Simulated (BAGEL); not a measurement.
# doublet [C2H8N2]+: levels of theory compared

We compute a comparison of 5 runs (UHF/STO-3G, ROHF/6-31G*, UHF/6-31G*, ROHF/cc-pVDZ, UHF/cc-pVDZ) of doublet [C2H8N2]+. 

The calculation is run with BAGEL 1.2.2.

### 1 The system as given

[C2H8N2]+: 12 atoms, total charge +1, spin state doublet. As SMILES of the parent species, `CNNC`. Geometry: relaxed at PBE0-D4/def2-TZVP. This is one conformer, not always the lowest. That shape belongs to the parent species and isn't relaxed for this state.

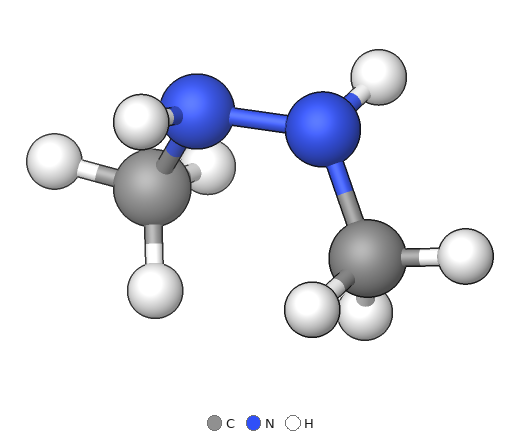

The structure, seen from a chosen angle (carbon grey, nitrogen blue, hydrogen white).

### 2 A single-point energy at UHF/STO-3G (density fitting with cc-pvqz-jkfit) (run 1)

File calc.json:

```json
{ "bagel": [

{
  "title": "molecule",
  "basis": "sto-3g",
  "df_basis": "cc-pvqz-jkfit",
  "angstrom": true,
  "geometry": [
    { "atom": "C", "xyz": [      -1.080800,       0.964670,      -0.249390 ] },
    { "atom": "N", "xyz": [      -0.854860,      -0.036820,       0.772500 ] },
    { "atom": "N", "xyz": [       0.460130,      -0.508810,       0.926440 ] },
    { "atom": "C", "xyz": [       1.204520,      -0.793650,      -0.283120 ] },
    { "atom": "H", "xyz": [      -0.832040,       0.656880,      -1.275390 ] },
    { "atom": "H", "xyz": [      -2.137250,       1.240970,      -0.226540 ] },
    { "atom": "H", "xyz": [      -0.500310,       1.861790,      -0.015120 ] },
    { "atom": "H", "xyz": [      -1.456830,      -0.837870,       0.635930 ] },
    { "atom": "H", "xyz": [       0.957460,       0.147610,       1.513360 ] },
    { "atom": "H", "xyz": [       1.351280,       0.060870,      -0.959530 ] },
    { "atom": "H", "xyz": [       0.699840,      -1.586040,      -0.843560 ] },
    { "atom": "H", "xyz": [       2.188870,      -1.169600,       0.004410 ] }
  ]
},

{ "title": "uhf", "charge": 1, "nopen": 1 },

{ "title": "print", "file": "orbitals.molden", "orbitals": true }

]}
```

On the command line:

```bash
$ BAGEL_NUM_THREADS=1 BAGEL calc.json > calc.out
```

Log:

```text
* using 1 threads per process

  ===============================================================
  ===============================================================

  *** Geometry ***

  { "atom" : "C", "xyz" : [     -2.042416,      1.822962,     -0.471279 ] },
  { "atom" : "N", "xyz" : [     -1.615451,     -0.069580,      1.459813 ] },
  { "atom" : "N", "xyz" : [      0.869520,     -0.961512,      1.750718 ] },
[... 8 lines of this table left out ...]
  { "atom" : "H", "xyz" : [      4.136365,     -2.210224,      0.008334 ] },

  Number of auxiliary basis functions:      832

  Since a DF basis is specified, we compute 2- and 3-index integrals:
    o Being stored without compression. Storage requirement is 0.005 GB

  Number of basis functions:       28
  Number of electrons      :       34

    * METHOD: MOLECULE                             0.59

  *** Open-shell HF ***

  === Nuclear Repulsion ===
   137.5895821142

      * DIIS with orbital gradients will be used.

  === UHF iteration (sto-3g) ===
      0       -186.58833396          0.02644917           0.06
      1       -186.64507328          0.00552181           0.06
      2       -186.64842384          0.00176675           0.06
[... 14 lines of this table left out ...]
     17       -186.64905373          0.00000001           0.07
    * SCF iteration converged.

    * S^2 (UHF) is 0.7539

    * Permanent dipole moment:
           (   -0.026262,    -0.036291,     0.113010) a.u.

    * METHOD: UHF                                  1.26

    * METHOD: PRINT                                0.00

  ===============================================================
```

It took 2 s on 1 thread of Arm Neoverse V2, shared host; peak memory 0.081 GiB.

### 3 The energy at ROHF/6-31G(d) (density fitting with cc-pvqz-jkfit, spherical functions) (run 2)

File input.json:

```json
{ "bagel" : [

{
  "title" : "molecule",
  "basis" : "6-31gs.json",
  "df_basis" : "cc-pvqz-jkfit",
  "angstrom" : true,
  "geometry" : [
    { "atom" : "C", "xyz" : [   -1.080800,    0.964670,   -0.249390 ] },
    { "atom" : "N", "xyz" : [   -0.854860,   -0.036820,    0.772500 ] },
    { "atom" : "N", "xyz" : [    0.460130,   -0.508810,    0.926440 ] },
    { "atom" : "C", "xyz" : [    1.204520,   -0.793650,   -0.283120 ] },
    { "atom" : "H", "xyz" : [   -0.832040,    0.656880,   -1.275390 ] },
    { "atom" : "H", "xyz" : [   -2.137250,    1.240970,   -0.226540 ] },
    { "atom" : "H", "xyz" : [   -0.500310,    1.861790,   -0.015120 ] },
    { "atom" : "H", "xyz" : [   -1.456830,   -0.837870,    0.635930 ] },
    { "atom" : "H", "xyz" : [    0.957460,    0.147610,    1.513360 ] },
    { "atom" : "H", "xyz" : [    1.351280,    0.060870,   -0.959530 ] },
    { "atom" : "H", "xyz" : [    0.699840,   -1.586040,   -0.843560 ] },
    { "atom" : "H", "xyz" : [    2.188870,   -1.169600,    0.004410 ] }
  ]
},
{ "title" : "rohf", "charge" : 1, "nopen" : 1 },
{ "title" : "print", "file" : "orbitals.molden", "orbitals" : true }

]}
```

The basis set 6-31G* is read from a file made from the Basis Set Exchange's data (not shown).

On the command line:

```bash
$ BAGEL_NUM_THREADS=1 BAGEL input.json > input.out
```

Log:

```text
* using 1 threads per process

  ===============================================================
  ===============================================================

  *** Geometry ***

  { "atom" : "C", "xyz" : [     -2.042416,      1.822962,     -0.471279 ] },
  { "atom" : "N", "xyz" : [     -1.615451,     -0.069580,      1.459813 ] },
  { "atom" : "N", "xyz" : [      0.869520,     -0.961512,      1.750718 ] },
[... 8 lines of this table left out ...]
  { "atom" : "H", "xyz" : [      4.136365,     -2.210224,      0.008334 ] },

  Number of auxiliary basis functions:      832

  Since a DF basis is specified, we compute 2- and 3-index integrals:
    o Being stored without compression. Storage requirement is 0.035 GB

  Number of basis functions:       72
  Number of electrons      :       34

    * METHOD: MOLECULE                             0.66

  *** Open-shell HF ***

  === Nuclear Repulsion ===
   137.5895821142

      * DIIS with orbital gradients will be used.

  === ROHF iteration (6-31gs.json) ===
      0       -188.78922654          0.02847676           0.19
      1       -188.88204853          0.00995648           0.18
      2       -188.89419365          0.00453945           0.18
[... 24 lines of this table left out ...]
     27       -188.89865271          0.00000001           0.19
    * SCF iteration converged.

    * S^2 (ROHF) is 0.7500

    * Permanent dipole moment:
           (   -0.047143,    -0.065161,     0.202897) a.u.

    * METHOD: ROHF                                 5.40

    * METHOD: PRINT                                0.01

  ===============================================================
```

Wall time 6.3 s (1 thread of Arm Neoverse V2, shared host); peak memory 0.14 GiB.

Run 3 isn't shown in full; the table further down has it.

### 4 The energy at ROHF/cc-pVDZ (density fitting with cc-pvqz-jkfit) (run 4)

File job.json:

```json
{ "bagel": [

{
  "title": "molecule",
  "basis": "cc-pvdz.json",
  "df_basis": "cc-pvqz-jkfit",
  "angstrom": true,
  "geometry": [
    { "atom": "C", "xyz": [      -1.080800,       0.964670,      -0.249390 ] },
    { "atom": "N", "xyz": [      -0.854860,      -0.036820,       0.772500 ] },
    { "atom": "N", "xyz": [       0.460130,      -0.508810,       0.926440 ] },
    { "atom": "C", "xyz": [       1.204520,      -0.793650,      -0.283120 ] },
    { "atom": "H", "xyz": [      -0.832040,       0.656880,      -1.275390 ] },
    { "atom": "H", "xyz": [      -2.137250,       1.240970,      -0.226540 ] },
    { "atom": "H", "xyz": [      -0.500310,       1.861790,      -0.015120 ] },
    { "atom": "H", "xyz": [      -1.456830,      -0.837870,       0.635930 ] },
    { "atom": "H", "xyz": [       0.957460,       0.147610,       1.513360 ] },
    { "atom": "H", "xyz": [       1.351280,       0.060870,      -0.959530 ] },
    { "atom": "H", "xyz": [       0.699840,      -1.586040,      -0.843560 ] },
    { "atom": "H", "xyz": [       2.188870,      -1.169600,       0.004410 ] }
  ]
},

{
  "title": "rohf",
  "charge": 1,
  "nopen": 1
},

{
  "title": "print",
  "file": "orbitals.molden",
  "orbitals": true
}

]}
```

The basis set cc-pVDZ is read from a file made from the Basis Set Exchange's data (not shown).

On the command line:

```bash
$ BAGEL_NUM_THREADS=1 BAGEL job.json > job.out
```

Log:

```text
* using 1 threads per process

  ===============================================================
  ===============================================================

  *** Geometry ***

  { "atom" : "C", "xyz" : [     -2.042416,      1.822962,     -0.471279 ] },
  { "atom" : "N", "xyz" : [     -1.615451,     -0.069580,      1.459813 ] },
  { "atom" : "N", "xyz" : [      0.869520,     -0.961512,      1.750718 ] },
[... 8 lines of this table left out ...]
  { "atom" : "H", "xyz" : [      4.136365,     -2.210224,      0.008334 ] },

  Number of auxiliary basis functions:      832

  Since a DF basis is specified, we compute 2- and 3-index integrals:
    o Being stored without compression. Storage requirement is 0.061 GB

  Number of basis functions:       96
  Number of electrons      :       34

    * METHOD: MOLECULE                             0.73

  *** Open-shell HF ***

  === Nuclear Repulsion ===
   137.5895821142

      * DIIS with orbital gradients will be used.

  === ROHF iteration (cc-pvdz.json) ===
      0       -188.78812217          0.02064098           0.26
      1       -188.90439838          0.00776771           0.26
      2       -188.91768040          0.00287631           0.26
[... 19 lines of this table left out ...]
     22       -188.92174113          0.00000001           0.28
    * SCF iteration converged.

    * S^2 (ROHF) is 0.7500

    * Permanent dipole moment:
           (   -0.041631,    -0.057541,     0.179169) a.u.

    * METHOD: ROHF                                 6.39

    * METHOD: PRINT                                0.02

  ===============================================================
```

Wall time 7.5 s (1 thread of Arm Neoverse V2, shared host); peak memory 0.19 GiB.

### 5 The energy at UHF/cc-pVDZ (density fitting with cc-pvqz-jkfit) (run 5)

File calc.json:

```json
{ "bagel": [

{
  "title": "molecule",
  "basis": "cc-pvdz.json",
  "df_basis": "cc-pvqz-jkfit",
  "angstrom": true,
  "geometry": [
    { "atom": "C", "xyz": [   -1.080800,    0.964670,   -0.249390 ] },
    { "atom": "N", "xyz": [   -0.854860,   -0.036820,    0.772500 ] },
    { "atom": "N", "xyz": [    0.460130,   -0.508810,    0.926440 ] },
    { "atom": "C", "xyz": [    1.204520,   -0.793650,   -0.283120 ] },
    { "atom": "H", "xyz": [   -0.832040,    0.656880,   -1.275390 ] },
    { "atom": "H", "xyz": [   -2.137250,    1.240970,   -0.226540 ] },
    { "atom": "H", "xyz": [   -0.500310,    1.861790,   -0.015120 ] },
    { "atom": "H", "xyz": [   -1.456830,   -0.837870,    0.635930 ] },
    { "atom": "H", "xyz": [    0.957460,    0.147610,    1.513360 ] },
    { "atom": "H", "xyz": [    1.351280,    0.060870,   -0.959530 ] },
    { "atom": "H", "xyz": [    0.699840,   -1.586040,   -0.843560 ] },
    { "atom": "H", "xyz": [    2.188870,   -1.169600,    0.004410 ] }
  ]
},
{
  "title": "uhf",
  "charge": 1,
  "nopen": 1
},
{
  "title": "print",
  "file": "orbitals.molden",
  "orbitals": true
}

]}
```

The basis set cc-pVDZ is read from a file made from the Basis Set Exchange's data (not shown).

On the command line:

```bash
$ BAGEL_NUM_THREADS=1 BAGEL calc.json > calc.out
```

Log:

```text
* using 1 threads per process

  ===============================================================
  ===============================================================

  *** Geometry ***

  { "atom" : "C", "xyz" : [     -2.042416,      1.822962,     -0.471279 ] },
  { "atom" : "N", "xyz" : [     -1.615451,     -0.069580,      1.459813 ] },
  { "atom" : "N", "xyz" : [      0.869520,     -0.961512,      1.750718 ] },
[... 8 lines of this table left out ...]
  { "atom" : "H", "xyz" : [      4.136365,     -2.210224,      0.008334 ] },

  Number of auxiliary basis functions:      832

  Since a DF basis is specified, we compute 2- and 3-index integrals:
    o Being stored without compression. Storage requirement is 0.061 GB

  Number of basis functions:       96
  Number of electrons      :       34

    * METHOD: MOLECULE                             0.73

  *** Open-shell HF ***

  === Nuclear Repulsion ===
   137.5895821142

      * DIIS with orbital gradients will be used.

  === UHF iteration (cc-pvdz.json) ===
      0       -188.78812217          0.02064098           0.25
      1       -188.90978076          0.00773973           0.24
      2       -188.92450643          0.00290120           0.26
[... 20 lines of this table left out ...]
     23       -188.93008662          0.00000001           0.28
    * SCF iteration converged.

    * S^2 (UHF) is 0.7768

    * Permanent dipole moment:
           (   -0.039662,    -0.054816,     0.170687) a.u.

    * METHOD: UHF                                  6.49

    * METHOD: PRINT                                0.02

  ===============================================================
```

Wall time 7.5 s (1 thread of Arm Neoverse V2, shared host); peak memory 0.19 GiB.

### 6 Overview of the runs

```csv
run,level,energy (Eh),⟨S²⟩,wall time
1,UHF/STO-3G (density fitting with cc-pvqz-jkfit),-186.649054,0.754,2 s
2,"ROHF/6-31G* (density fitting with cc-pvqz-jkfit, spherical functions)",-188.898653,0.750,6.3 s
3,"UHF/6-31G* (density fitting with cc-pvqz-jkfit, spherical functions)",-188.906876,0.776,7.2 s
4,ROHF/cc-pVDZ (density fitting with cc-pvqz-jkfit),-188.921741,0.750,7.5 s
5,UHF/cc-pVDZ (density fitting with cc-pvqz-jkfit),-188.930087,0.777,7.5 s
```

### 7 Results

```
           quantity          value
run 5: total energy  -188.93009 Eh
        run 5: ⟨S²⟩          0.777
```

In words: In run 1 the basis is minimal, so the values are rough. All runs together took 31 s, the longest 7.5 s.
